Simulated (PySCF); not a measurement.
## Run report: C6H9NO, spin–spin coupling calculation

The run: spin–spin coupling calculation of C6H9NO. Method and program: BLYP/3-21G indirect spin-spin coupling, non-relativistic, gas phase (PySCF 2.14.0).

Some settings of this run were made unusual or wrong on purpose. The geometry comes from this level: GFN2-xTB.

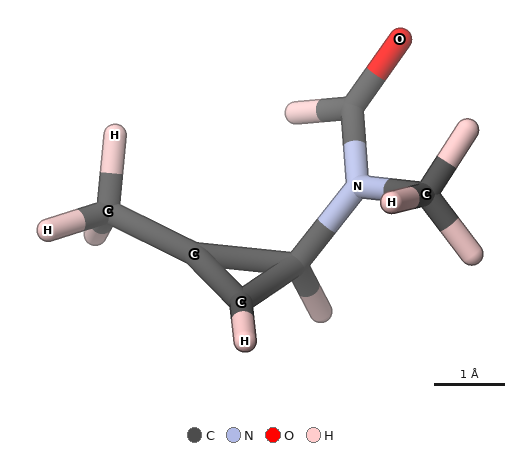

Figure 1. The input geometry (stick view, seen at a tilt).

**The input**
```
{"job": {"kind": "j", "xc": "BLYP", "basis": "3-21G", "scf": {"max_cycle": 65}}, "charge": 0, "multiplicity": 1}
C      2.294018     1.161442     0.037684
C      1.222124     0.315605    -0.487313
C      0.405126    -0.073146    -1.424106
C      0.269537    -0.781152    -0.111094
N     -0.858910    -0.483292     0.729994
C     -2.179277    -0.596261     0.153108
C     -0.708929    -0.094555     2.006303
O     -1.602655     0.183192     2.771153
H      1.908534     1.782346     0.846931
H      2.696035     1.803367    -0.743770
H      3.093136     0.540900     0.443592
H      0.019901    -0.011292    -2.410605
H      0.617770    -1.808734    -0.005412
H     -2.345217    -1.611512    -0.211910
H     -2.292164     0.105723    -0.676101
H     -2.903097    -0.361114     0.931203
H      0.357071    -0.059486     2.300107
```

The first line tells a small driver script what to run in PySCF; the rest is the geometry in Å.

Run on 1 CPU thread, shared host.

Run as:
```bash
OMP_NUM_THREADS=1 python <driver script> task.json out
```

**What the program printed**
```
final grid: 137800 points
cycle   1  E = -361.5865398978  dE =  1.088e+00  |g| = 9.551e-01  |ddm| = 4.258e+00
cycle   2  E = -358.2528641112  dE =  3.334e+00  |g| = 2.897e+00  |ddm| = 4.074e+00
cycle   3  E = -361.5810400896  dE = -3.328e+00  |g| = 8.155e-01  |ddm| = 4.030e+00
cycle   4  E = -361.7592077552  dE = -1.782e-01  |g| = 2.683e-01  |ddm| = 1.098e+00
cycle   5  E = -361.7513532880  dE =  7.854e-03  |g| = 3.375e-01  |ddm| = 5.392e-01
cycle   6  E = -361.7764165646  dE = -2.506e-02  |g| = 5.506e-02  |ddm| = 3.617e-01
cycle   7  E = -361.7768038494  dE = -3.873e-04  |g| = 3.844e-02  |ddm| = 1.000e-01
cycle   8  E = -361.7771386853  dE = -3.348e-04  |g| = 1.440e-02  |ddm| = 4.859e-02
cycle   9  E = -361.7771857799  dE = -4.709e-05  |g| = 4.235e-03  |ddm| = 1.734e-02
cycle  10  E = -361.7771896268  dE = -3.847e-06  |g| = 1.516e-03  |ddm| = 4.574e-03
cycle  11  E = -361.7771902370  dE = -6.102e-07  |g| = 1.942e-04  |ddm| = 2.497e-03
cycle  12  E = -361.7771902482  dE = -1.122e-08  |g| = 4.229e-05  |ddm| = 3.961e-04
cycle  13  E = -361.7771902485  dE = -2.913e-10  |g| = 2.616e-05  |ddm| = 7.653e-05
converged SCF energy = -361.7771902485

Indirect spin-spin couplings (Hz)
  i      j    bonds     total        FC       PSO       DSO        SD
  0 C    1 C    1     41.731    42.569    -1.075     0.237         -
  0 C    2 C    2     -3.002    -2.526    -0.382    -0.094         -
  0 C    3 C    2     -0.402    -0.330    -0.037    -0.036         -
  0 C    4 N    3      0.235     0.226     0.003     0.005     0.001
  0 C    5 C    4      0.271     0.297     0.026    -0.052         -
  0 C    8 H    1    105.577   103.718     1.123     0.736         -
  0 C    9 H    1    104.403   102.553     1.150     0.701         -
  0 C   10 H    1    105.163   103.301     1.144     0.718         -
  0 C   11 H    3      0.137     0.443     0.066    -0.371         -
  0 C   12 H    3     -0.541    -0.423     0.112    -0.230         -
  0 C   16 H    5      0.719     0.561    -0.093     0.251         -
  1 C    2 C    1     45.958    49.827    -4.093     0.224         -
  1 C    3 C    1      7.698     8.062    -0.630     0.267         -
  1 C    4 N    2     -0.067     0.036    -0.012    -0.016    -0.076
  1 C    5 C    3      1.776     1.752     0.076    -0.051         -
  1 C    6 C    3      1.471     1.491    -0.058     0.038         -
  1 C    8 H    2     -8.252    -8.216    -0.030    -0.006         -
  1 C    9 H    2     -4.514    -4.261    -0.192    -0.062         -
  1 C   10 H    2     -7.749    -7.647    -0.071    -0.031         -
  1 C   11 H    2     -2.177    -1.344    -0.061    -0.771         -
  1 C   12 H    2     -0.400    -0.187    -0.007    -0.207         -
  1 C   13 H    4     -0.512    -0.293     0.063    -0.282         -
  1 C   14 H    4      0.233     0.262     0.028    -0.057         -
  1 C   15 H    4      0.702     0.893     0.110    -0.300         -
  2 C    3 C    1     10.123    10.424    -0.541     0.240         -
  2 C    4 N    2     -0.295    -0.305     0.040    -0.010    -0.019
  2 C    5 C    3      1.921     1.901    -0.002     0.022         -
  2 C    6 C    3      2.496     2.511     0.039    -0.054         -
  2 C    8 H    3      6.507     6.741     0.146    -0.380         -
  2 C    9 H    3      3.010     3.363    -0.181    -0.172         -
  2 C   10 H    3      6.425     6.685     0.152    -0.412         -
  2 C   11 H    1    153.623   152.881    -0.195     0.937         -
  2 C   12 H    2     -1.315    -1.105     0.058    -0.269         -
  2 C   13 H    4      0.295     0.283     0.007     0.005         -
  2 C   14 H    4      0.283     0.030    -0.093     0.346         -
  2 C   15 H    4      0.535     0.711     0.102    -0.278         -
  2 C   16 H    4     -0.324    -0.114     0.023    -0.234         -
  3 C    4 N    1    -10.475   -10.298     0.256    -0.142    -0.291
  3 C    5 C    2      0.611     0.744    -0.140     0.007         -
  3 C    6 C    2      2.293     2.459    -0.189     0.024         -
  3 C    7 O    3      0.960     0.711     0.198     0.051         -
  3 C    8 H    3      0.681     0.751     0.012    -0.081         -
  3 C    9 H    3      6.294     6.597     0.065    -0.368         -
  3 C   10 H    3      0.555     0.606    -0.002    -0.050         -
  3 C   11 H    2     -0.276    -0.004     0.206    -0.478         -
  3 C   12 H    1    139.208   137.420     0.531     1.257         -
  3 C   13 H    3      0.659     0.634    -0.072     0.097         -
  3 C   14 H    3      1.165     1.169    -0.049     0.045         -
  3 C   15 H    3      5.607     5.921     0.125    -0.439         -
  3 C   16 H    3      1.343     1.197    -0.159     0.304         -
  4 N    5 C    1    -10.571   -10.265     0.154    -0.120    -0.339
  4 N    6 C    1    -10.316   -12.496     2.392    -0.150    -0.061
  4 N    7 O    2     -0.596     1.115    -2.454    -0.011     0.754
  4 N    8 H    4     -0.521    -0.518     0.027    -0.038     0.008
  4 N   11 H    3      0.616     0.571    -0.042     0.074     0.013
  4 N   12 H    2     -4.067    -4.029    -0.036    -0.011     0.009
  4 N   13 H    2      0.187     0.327    -0.126    -0.011    -0.003
  4 N   14 H    2      0.372     0.549    -0.154    -0.016    -0.006
  4 N   15 H    2      0.505     0.643    -0.112    -0.029     0.003
  4 N   16 H    2    -13.206   -13.665     0.438    -0.000     0.021
  5 C    6 C    2      0.095     0.275    -0.162    -0.017         -
  5 C    7 O    3     -0.510    -0.896     0.385     0.001         -
  5 C    9 H    5      0.177     0.301     0.084    -0.208         -
  5 C   11 H    4      0.184     0.175     0.005     0.004         -
  5 C   12 H    3     -0.118     0.020     0.074    -0.211         -
  5 C   13 H    1    104.980   103.309     0.785     0.887         -
  5 C   14 H    1    104.807   103.136     0.761     0.911         -
  5 C   15 H    1    106.268   104.748     0.610     0.911         -
  5 C   16 H    3      2.315     2.698     0.158    -0.540         -
  6 C    7 O    1     25.518    16.403     9.251    -0.135         -
  6 C    8 H    5      0.367     0.175    -0.114     0.306         -
  6 C   11 H    4      0.625     0.814     0.108    -0.297         -
  6 C   12 H    3      0.053     0.194    -0.057    -0.083         -
  6 C   13 H    3      1.710     2.018     0.042    -0.351         -
  6 C   14 H    3      1.244     1.544     0.021    -0.320         -
  6 C   15 H    3      2.143     2.455    -0.456     0.144         -
  6 C   16 H    1    127.633   126.200     0.001     1.432         -
  7 O   12 H    4     -0.178    -0.483     0.123     0.182         -
  7 O   13 H    4     -0.237    -0.580     0.192     0.152         -
  7 O   14 H    4     -0.245    -0.577     0.196     0.136         -
  7 O   15 H    4      0.158     0.050     0.331    -0.223         -
  7 O   16 H    2     -2.338    -4.365     1.727     0.300         -
  8 H    9 H    2    -12.994   -11.638     1.152    -2.507         -
  8 H   10 H    2    -16.462   -15.269     1.157    -2.350         -
  8 H   11 H    4     -3.082    -2.122     0.517    -1.477         -
  8 H   12 H    4     -0.480     0.191     0.477    -1.148         -
  8 H   13 H    6     -0.542    -0.017     0.365    -0.890         -
  8 H   14 H    6     -0.191    -0.012     0.041    -0.221         -
  8 H   15 H    6     -0.409    -0.080     0.182    -0.511         -
  8 H   16 H    6      1.244     0.113    -0.781     1.913         -
  9 H   10 H    2    -12.167   -10.763     1.179    -2.584         -
  9 H   11 H    4      0.376     0.854     0.138    -0.616         -
  9 H   12 H    4     -1.176    -0.321     0.551    -1.406         -
  9 H   13 H    6     -0.570    -0.046     0.383    -0.908         -
  9 H   14 H    6     -0.313    -0.041     0.162    -0.433         -
  9 H   15 H    6     -0.466     0.054     0.348    -0.868         -
  9 H   16 H    6     -0.166     0.160     0.286    -0.611         -
 10 H   11 H    4     -2.599    -1.586     0.559    -1.571         -
 10 H   12 H    4      1.102     1.157    -0.059     0.004         -
 10 H   13 H    6     -0.456     0.026     0.354    -0.837         -
 10 H   14 H    6     -0.439     0.067     0.354    -0.861         -
 10 H   15 H    6     -0.563    -0.015     0.378    -0.926         -
 10 H   16 H    6      0.566     0.006    -0.372     0.932         -
 11 H   12 H    3     -2.019    -0.879     0.622    -1.762         -
 11 H   14 H    5      0.773     0.127    -0.476     1.122         -
 11 H   15 H    5     -0.757    -0.126     0.410    -1.041         -
 11 H   16 H    5     -0.786     0.025     0.498    -1.308         -
 12 H   13 H    4      0.208     0.037    -0.214     0.385         -
 12 H   14 H    4     -1.023    -0.210     0.581    -1.394         -
 12 H   15 H    4     -1.058    -0.105     0.635    -1.588         -
 13 H   14 H    2    -10.586    -9.418     0.939    -2.108         -
 13 H   15 H    2    -11.951   -10.708     0.891    -2.134         -
 13 H   16 H    4     -1.563    -0.471     0.676    -1.767         -
 14 H   15 H    2    -12.018   -10.821     0.851    -2.048         -
 14 H   16 H    4     -1.652    -0.546     0.654    -1.760         -
 15 H   16 H    4     -1.602    -0.244     0.619    -1.977         -
```

**Outcome**

- outcome: converged
- total energy: −361.777190 hartree
- HOMO: −4.71 eV
- LUMO: −0.51 eV
- dipole moment: 4.02 D
- wall time: 23 s
- peak memory: 0.48 GiB

**Diagnosis**

Some settings of this run were drawn to be unusual or wrong. It converged; results that depend on the unusual settings are not reference values.

Hardware: one thread of Arm Neoverse N1. The machine was shared with other jobs.
